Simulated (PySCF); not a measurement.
```yaml
atoms:
  - { symbol: C, position_ang: [-1.5708, -1.4122, 0.4794] }
  - { symbol: C, position_ang: [-0.4542, -0.4758, 0.1663] }
  - { symbol: C, position_ang: [-0.6050, 0.8421, -0.1783] }
  - { symbol: Si, position_ang: [-2.3197, 1.6263, -0.2875] }
  - { symbol: C, position_ang: [0.5505, 1.6168, -0.4647] }
  - { symbol: C, position_ang: [1.8046, 1.0880, -0.4090] }
  - { symbol: C, position_ang: [1.9412, -0.2625, -0.0544] }
  - { symbol: C, position_ang: [2.9623, -1.1941, 0.1298] }
  - { symbol: N, position_ang: [2.4129, -2.3547, 0.4845] }
  - { symbol: N, position_ang: [1.1316, -2.2469, 0.5415] }
  - { symbol: N, position_ang: [0.8017, -0.9952, 0.2215] }
  - { symbol: H, position_ang: [-2.1137, -1.6669, -0.4302] }
  - { symbol: H, position_ang: [-2.2732, -0.9560, 1.1733] }
  - { symbol: H, position_ang: [-1.1650, -2.3248, 0.9091] }
  - { symbol: H, position_ang: [-2.9382, 1.6206, 1.0405] }
  - { symbol: H, position_ang: [-2.1542, 3.0002, -0.7616] }
  - { symbol: H, position_ang: [-3.1406, 0.8595, -1.2273] }
  - { symbol: H, position_ang: [0.4171, 2.6535, -0.7337] }
  - { symbol: H, position_ang: [2.6874, 1.6679, -0.6260] }
  - { symbol: H, position_ang: [4.0200, -1.0751, 0.0237] }
```

Geometry: GFN2-xTB.

All numbers below come from PySCF 2.14.0, PBE0/pcSseg-1, SCF density, gas phase, non-relativistic.

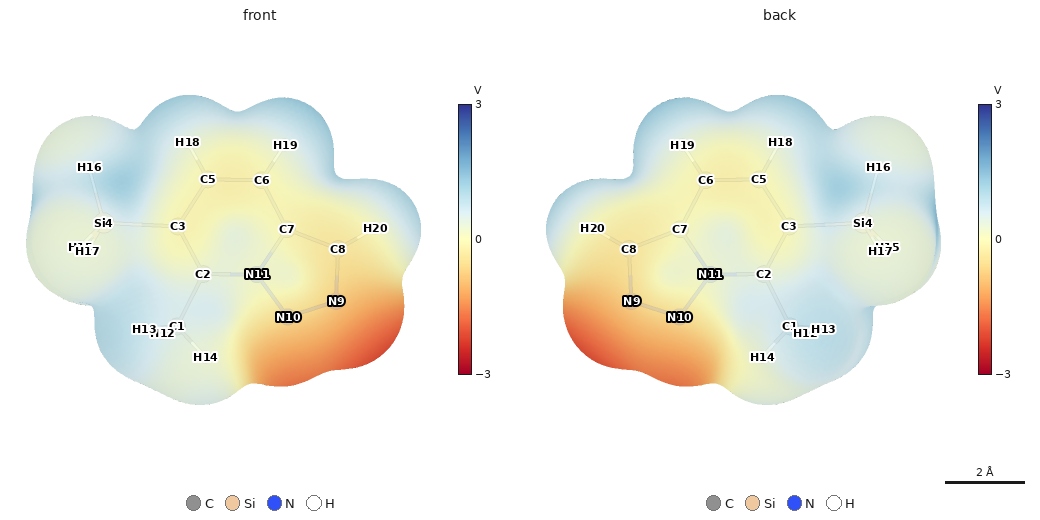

C7H9N3Si. The electrostatic potential painted on the density surface at 0.002 e/bohr³, seen from the front and from behind; the colour scale runs from red (negative) to blue (positive).

Question: Where is the surface potential most negative and most positive?

Answer: The most negative region (about −2.0 V) lies over N9, the most positive (about +1.3 V) over Si4 and H19. N9 is a likely acceptor of a hydrogen bond.

Cost: the PBE0/pcSseg-1 NMR shielding run behind this (20 atoms in its input) took 3.1 min (wall time) on one thread (processor not recorded).
